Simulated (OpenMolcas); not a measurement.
# C5H8V (VCpH3), step by step

Wanted: a series of 8 runs (ROHF/ANO-RCC-MB, CASSCF(1,5)/ANO-RCC-VDZP, CASPT2[IPEA 0](1,5)/ANO-RCC-VDZP, SC-NEVPT2(1,5)/ANO-RCC-VDZP, MC-PDFT[ftPBE](1,5)/ANO-RCC-VDZP) of C5H8V (VCpH3). 

The results are computed with OpenMolcas 26.06.

1 further run of the same task is left out (it didn't finish).

**1. The structure to begin with**

The species is C5H8V (14 atoms), meant as a doublet with charge 0. As SMILES, `[H][V+]1234([H])([H])<-[cH]5[cH]->1[cH]->2[cH-]->3[cH]->45`. Geometry: a GFN2-xTB relaxation, a rough one for these elements and not checked as a minimum. This is one conformer, not always the lowest.

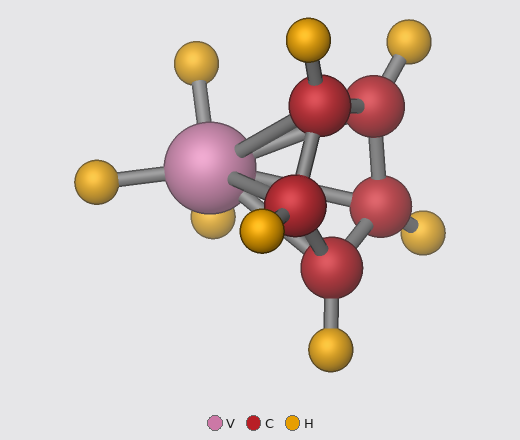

The structure, seen from a chosen angle (vanadium pink, carbon red, hydrogen amber).

**2. The energy at ROHF/ANO-RCC-MB (DKH2) (run 1)**

Contents of step1.inp:

```
* C5H8V Hartree-Fock

&gateway
  coord
  14
  angstrom
  V       -0.119300       0.215640      -1.214460
  C       -1.174350      -0.118930       0.715940
  C       -0.455970       1.088050       0.752170
  C        0.913620       0.772430       0.675470
  C        1.039900      -0.631770       0.623820
  C       -0.247610      -1.182090       0.645630
  H       -2.246430      -0.226750       0.842690
  H       -0.874010       2.075110       0.925060
  H        1.735940       1.473660       0.771200
  H        1.969200      -1.184310       0.658080
  H       -0.488930      -2.234680       0.705970
  H        1.228050      -0.047760      -1.859240
  H       -0.552390       1.032010      -2.415400
  H       -0.727710      -1.030620      -1.826930
  basis
  ANO-RCC-MB
  group
  NoSym

&seward

&scf
  uhf
  spin
  2
  prorbitals
  0

&rasscf
  fileorb
  $Project.UnaOrb
  spin
  2
  nactel
  1 0 0
  inactive
  30
  ras2
  1
  outorbitals
  Canonical
  orblisting
  Nothing
```

On the command line:

```
$ export MOLCAS_MEM=1860
$ pymolcas step1.inp > step1.log
```

The log of the run:

```text
--- Start Module: gateway ---
[...]
--- Stop Module: gateway /rc=_RC_ALL_IS_WELL_ ---
[...]
      Basis functions           51
[...]
--- Start Module: scf ---
[...]
       Convergence after  29 Iterations
[...]
::    Total SCF energy                              -1141.7880270715
[...]
      Total spin, S                                     0.6147231246
[...]
--- Stop Module: scf /rc=_RC_ALL_IS_WELL_ ---
[...]
--- Start Module: rasscf ---
[...]
      Number of active orbitals                  1
[...]
      Spin quantum number                      0.5
[...]
      Active orbitals                            1
[...]
      Number of CSFs                             1
[...]
      Number of root(s) required                 1
[...]
      Convergence after 18 iterations
[...]
      printout of CI-coefficients larger than  0.05 for root  1
      energy=   -1141.782712
      conf/sym  1     Coeff  Weight
             1  u   1.00000 1.00000
      Natural orbitals and occupation numbers for root  1
      sym 1:   1.000000
      ************************************************************************************************************************
      *                                                    Final results                                                     *
[...]
::    RASSCF root number  1 Total energy:  -1141.78271185
[...]
      Total electronic charge=   61.000000
      Total            charge=   -0.000000
[...]
      Dipole Moment (debye):
      Origin of the operator (angstrom)=   -0.0431    0.0838   -0.1943
                   X= -3.4332E-01               Y=  7.7047E-01               Z=  3.2694E+00           Total=  3.3764E+00
      Quadrupole Moment (debye*angstrom):
[...]
--- Stop Module: rasscf /rc=_RC_ALL_IS_WELL_ ---
[...]
```

Wall time 17 s (1 thread of Arm Neoverse V1, shared host); peak memory 0.41 GiB.

**3. The excited states at CASSCF(1,5)/ANO-RCC-VDZP (DKH2, RICD fitting, 5 states averaged) (run 2)**

Contents of step2.input:

```
* C5H8V CASSCF
&GATEWAY
Coord
14
angstrom
V       -0.119300       0.215640      -1.214460
C       -1.174350      -0.118930       0.715940
C       -0.455970       1.088050       0.752170
C        0.913620       0.772430       0.675470
C        1.039900      -0.631770       0.623820
C       -0.247610      -1.182090       0.645630
H       -2.246430      -0.226750       0.842690
H       -0.874010       2.075110       0.925060
H        1.735940       1.473660       0.771200
H        1.969200      -1.184310       0.658080
H       -0.488930      -2.234680       0.705970
H        1.228050      -0.047760      -1.859240
H       -0.552390       1.032010      -2.415400
H       -0.727710      -1.030620      -1.826930
Basis=ANO-RCC-MB
Group=NoSym
&SEWARD
&RASSCF
FileOrb=$CurrDir/step1.RasOrb
Spin=2
Nactel=1 0 0
Inactive=30
Ras2=5
CIRoot=5 5 1
OrbListing=Nothing
>>> COPY $Project.RunFile RUNFIL1
>>> COPY $Project.RasOrb INPORB
&GATEWAY
Coord
14
angstrom
V       -0.119300       0.215640      -1.214460
C       -1.174350      -0.118930       0.715940
C       -0.455970       1.088050       0.752170
C        0.913620       0.772430       0.675470
C        1.039900      -0.631770       0.623820
C       -0.247610      -1.182090       0.645630
H       -2.246430      -0.226750       0.842690
H       -0.874010       2.075110       0.925060
H        1.735940       1.473660       0.771200
H        1.969200      -1.184310       0.658080
H       -0.488930      -2.234680       0.705970
H        1.228050      -0.047760      -1.859240
H       -0.552390       1.032010      -2.415400
H       -0.727710      -1.030620      -1.826930
Basis=ANO-RCC-VDZP
Group=NoSym
RICD
&SEWARD
>>> COPY $Project.RunFile RUNFIL2
&EXPBAS
&RASSCF
FileOrb=$Project.ExpOrb
Spin=2
Nactel=1 0 0
Inactive=30
Ras2=5
CIRoot=5 5 1
OrbListing=Nothing
OrbAppear=Compact
```

On the command line:

```
$ export MOLCAS_MEM=1860
$ pymolcas step2.input > step2.log
```

The log of the run:

```text
--- Start Module: gateway ---
[...]
--- Stop Module: gateway /rc=_RC_ALL_IS_WELL_ ---
[...]
      Basis functions           51
[...]
      Number of active orbitals                  5
[...]
      Spin quantum number                      0.5
[...]
      Active orbitals                            5
[...]
      Number of CSFs                             5
[...]
      Number of root(s) required                 5
[...]
      Convergence after 13 iterations
[...]
      printout of CI-coefficients larger than  0.05 for root  1
      energy=   -1141.777630
      conf/sym  11111     Coeff  Weight
             1  u0000   0.99367 0.98739
             3  00u00   0.05188 0.00269
             4  000u0   0.09512 0.00905
[...]
      Natural orbitals and occupation numbers for root  1
      sym 1:   1.000000  -0.000000  -0.000000  -0.000000  -0.000000
      Natural orbitals and occupation numbers for root  2
      sym 1:   0.000000   0.000000   1.000000   0.000000   0.000000
      Natural orbitals and occupation numbers for root  3
      sym 1:   0.000000   1.000000  -0.000000   0.000000  -0.000000
[...]
::    RASSCF root number  1 Total energy:  -1141.77763031
::    RASSCF root number  2 Total energy:  -1141.75539693
[...]
      Basis functions          144
[...]
--- Start Module: expbas ---
[...]
--- Stop Module: expbas /rc=_RC_ALL_IS_WELL_ ---
--- Start Module: rasscf ---
[...]
      Convergence after 15 iterations
[...]
      Natural orbitals and occupation numbers for root  2
      sym 1:  -0.000000   0.000000   1.000000   0.000000   0.000000
      Natural orbitals and occupation numbers for root  3
      sym 1:   1.000000   0.000000   0.000000   0.000000   0.000000
      Natural orbitals and occupation numbers for root  4
      sym 1:  -0.000000   0.000000   0.000000   0.000000   1.000000
      Natural orbitals and occupation numbers for root  5
      sym 1:  -0.000000   0.000000   0.000000   1.000000   0.000000
      ************************************************************************************************************************
      *                                                    Final results                                                     *
[...]
::    RASSCF root number  2 Total energy:  -1142.07866570
::    RASSCF root number  3 Total energy:  -1142.07567309
::    RASSCF root number  4 Total energy:  -1141.96118479
::    RASSCF root number  5 Total energy:  -1141.95894693
[...]
      Total electronic charge=   61.000000
      Total            charge=   -0.000000
[...]
      Dipole Moment (debye):
      Origin of the operator (angstrom)=   -0.0431    0.0838   -0.1943
                   X= -6.4343E-01               Y=  1.4796E+00               Z=  3.6728E+00           Total=  4.0116E+00
      Quadrupole Moment (debye*angstrom):
[...]
--- Stop Module: rasscf /rc=_RC_ALL_IS_WELL_ ---
[...]
```

Run time: 55 s. Hardware: 1 thread of Arm Neoverse V1, shared host; peak memory 0.41 GiB.

The roots found:

```csv
excited state,energy (eV)
1,0.581
2,0.662
3,3.778
4,3.838
```

Runs 3 to 6 aren't shown in full; the table further down has their settings and results.

**4. The energy at CASPT2[IPEA 0](1,5)/ANO-RCC-VDZP (DKH2, RICD fitting, ipea shift 0 Eh, pt2 variant SS) (run 7)**

Contents of step7.inp:

```
* C5H8V CASPT2

&GATEWAY
 Coord
 14
 angstrom
 V       -0.119300       0.215640      -1.214460
 C       -1.174350      -0.118930       0.715940
 C       -0.455970       1.088050       0.752170
 C        0.913620       0.772430       0.675470
 C        1.039900      -0.631770       0.623820
 C       -0.247610      -1.182090       0.645630
 H       -2.246430      -0.226750       0.842690
 H       -0.874010       2.075110       0.925060
 H        1.735940       1.473660       0.771200
 H        1.969200      -1.184310       0.658080
 H       -0.488930      -2.234680       0.705970
 H        1.228050      -0.047760      -1.859240
 H       -0.552390       1.032010      -2.415400
 H       -0.727710      -1.030620      -1.826930
 Basis=ANO-RCC-VDZP
 Group=NoSym
 RICD

&SEWARD

&RASSCF
 FileOrb=$CurrDir/step2.RasOrb
 Spin=2
 Nactel=1 0 0
 Inactive=30
 Ras2=5
 OrbListing=Nothing
 OrbAppear=Compact

&CASPT2
 IPEA=0
 Imaginary=0.2
```

On the command line:

```
$ export MOLCAS_MEM=1860
$ pymolcas step7.inp > step7.log
```

The log of the run:

```text
--- Start Module: gateway ---
[...]
--- Stop Module: gateway /rc=_RC_ALL_IS_WELL_ ---
[...]
      Basis functions          144
[...]
--- Start Module: rasscf ---
[...]
      Number of active orbitals                  5
[...]
      Spin quantum number                      0.5
[...]
      Active orbitals                            5
[...]
      Number of CSFs                             5
[...]
      Number of root(s) required                 1
[...]
      Convergence after 13 iterations
[...]
      printout of CI-coefficients larger than  0.05 for root  1
      energy=   -1142.105879
      conf/sym  11111     Coeff  Weight
             3  00u00   1.00000 1.00000
      Natural orbitals and occupation numbers for root  1
      sym 1:  -0.000000   0.000000   1.000000   0.000000   0.000000
      ************************************************************************************************************************
      *                                                    Final results                                                     *
[...]
::    RASSCF root number  1 Total energy:  -1142.10587939
[...]
      Total electronic charge=   61.000000
      Total            charge=   -0.000000
[...]
      Dipole Moment (debye):
      Origin of the operator (angstrom)=   -0.0431    0.0838   -0.1943
                   X= -2.4611E-01               Y=  5.8998E-01               Z=  3.8587E+00           Total=  3.9113E+00
      Quadrupole Moment (debye*angstrom):
[...]
--- Stop Module: rasscf /rc=_RC_ALL_IS_WELL_ ---
[...]
--- Start Module: caspt2 ---
[...]
      E2 (Variational):          -1.1438567320
      Total energy:           -1143.2497361172
[...]
      Reference weight:           0.70956
[...]
::    CASPT2 Root  1     Total energy:  -1143.24973612
[...]
--- Stop Module: caspt2 /rc=_RC_ALL_IS_WELL_ ---
[...]
```

Run time: 41 s. Hardware: 1 thread of Arm Neoverse V1, shared host; peak memory 0.2 GiB.

**5. The energy at SC-NEVPT2(1,5)/ANO-RCC-VDZP (DKH2, RICD fitting, pt2 variant SC-NEVPT2) (run 8)**

Contents of step8.input:

```
>>> EXPORT MOLCAS_PRINT=2

&GATEWAY
 COORD
 14
 angstrom
 V       -0.119300       0.215640      -1.214460
 C       -1.174350      -0.118930       0.715940
 C       -0.455970       1.088050       0.752170
 C        0.913620       0.772430       0.675470
 C        1.039900      -0.631770       0.623820
 C       -0.247610      -1.182090       0.645630
 H       -2.246430      -0.226750       0.842690
 H       -0.874010       2.075110       0.925060
 H        1.735940       1.473660       0.771200
 H        1.969200      -1.184310       0.658080
 H       -0.488930      -2.234680       0.705970
 H        1.228050      -0.047760      -1.859240
 H       -0.552390       1.032010      -2.415400
 H       -0.727710      -1.030620      -1.826930
 BASIS=ANO-RCC-VDZP
 GROUP=NoSym
 RICD

&SEWARD

&RASSCF
 FILEORB=$CurrDir/step2.RasOrb
 SPIN=2
 NACTEL=1 0 0
 INACTIVE=30
 RAS2=5
 ORBLISTING=Nothing
 ORBAPPEAR=Compact

&CASPT2
 SC-NEVPT2
```

On the command line:

```
$ export MOLCAS_MEM=1860
$ pymolcas step8.input > step8.log
```

The log of the run:

```text
--- Start Module: gateway ---
[...]
--- Stop Module: gateway /rc=_RC_ALL_IS_WELL_ ---
[...]
      Basis functions          144
[...]
--- Start Module: rasscf ---
[...]
      Number of active orbitals                  5
[...]
      Spin quantum number                      0.5
[...]
      Active orbitals                            5
[...]
      Number of CSFs                             5
[...]
      Number of root(s) required                 1
[...]
      Convergence after 13 iterations
[...]
      printout of CI-coefficients larger than  0.05 for root  1
      energy=   -1142.105879
      conf/sym  11111     Coeff  Weight
             3  00u00   1.00000 1.00000
      Natural orbitals and occupation numbers for root  1
      sym 1:  -0.000000   0.000000   1.000000   0.000000   0.000000
      ************************************************************************************************************************
      *                                                    Final results                                                     *
[...]
::    RASSCF root number  1 Total energy:  -1142.10587939
[...]
      Total electronic charge=   61.000000
      Total            charge=   -0.000000
[...]
      Dipole Moment (debye):
      Origin of the operator (angstrom)=   -0.0431    0.0838   -0.1943
                   X= -2.4611E-01               Y=  5.8998E-01               Z=  3.8587E+00           Total=  3.9113E+00
      Quadrupole Moment (debye*angstrom):
[...]
--- Stop Module: rasscf /rc=_RC_ALL_IS_WELL_ ---
[...]
--- Start Module: caspt2 ---
[...]
      E2 (Variational):          -1.1300814119
[...]
      E2 (Variational):          -1.1299406748
      Total energy:           -1143.2358200601
[...]
      Reference weight:           0.71316
[...]
::    SC-NEVPT2 Root  1     Total energy:  -1143.23582006
[...]
--- Stop Module: caspt2 /rc=_RC_ALL_IS_WELL_ ---
[...]
```

Run time: 36 s. Hardware: 1 thread of Arm Neoverse V1, shared host; peak memory 0.2 GiB.

**6. Overview of the runs**

```csv
run,level,integral approximation,task,energy (Eh),dipole moment (D) of the reference,wall time
1,ROHF/ANO-RCC-MB (DKH2),none,energy,-1141.782712,3.38,17 s
2,"CASSCF(1,5)/ANO-RCC-VDZP (DKH2, RICD fitting, 5 states averaged)",RICD,excited,-1142.100007,3.77,55 s
3,"CASSCF(1,5)/ANO-RCC-VDZP (DKH2, RICD fitting, multiplet size 2, 5 states averaged)",RICD,magnetism,-1142.100007,–,29 s
4,"CASPT2[IPEA 0](1,5)/ANO-RCC-VDZP (DKH2, RICD fitting, ipea shift 0 Eh, multiplet size 2, pt2 variant SS, 5 states averaged)",RICD,magnetism,-1143.257439,–,66 s
5,"SC-NEVPT2(1,5)/ANO-RCC-VDZP (DKH2, RICD fitting, pt2 variant QD-SC-NEVPT2, 5 states averaged)",RICD,excited,-1143.247888,3.77,46 s
6,"MC-PDFT[ftPBE](1,5)/ANO-RCC-VDZP (DKH2, RICD fitting, 5 states averaged)",RICD,excited,-1144.359126,3.77,50 s
7,"CASPT2[IPEA 0](1,5)/ANO-RCC-VDZP (DKH2, RICD fitting, ipea shift 0 Eh, pt2 variant SS)",RICD,energy,-1143.249736,3.91,41 s
8,"SC-NEVPT2(1,5)/ANO-RCC-VDZP (DKH2, RICD fitting, pt2 variant SC-NEVPT2)",RICD,energy,-1143.235820,3.91,36 s
```

**7. Summary of results**

| quantity | value |
| --- | --- |
| run 8, SC-NEVPT2(1,5)/ANO-RCC-VDZP: total energy | -1143.23582 Eh |
| run 8, SC-NEVPT2(1,5)/ANO-RCC-VDZP: dipole moment (CASSCF density) | 3.91 D |

In run 1 the basis is minimal, so the values are rough. All runs together took 5.6 min, the longest 66 s.
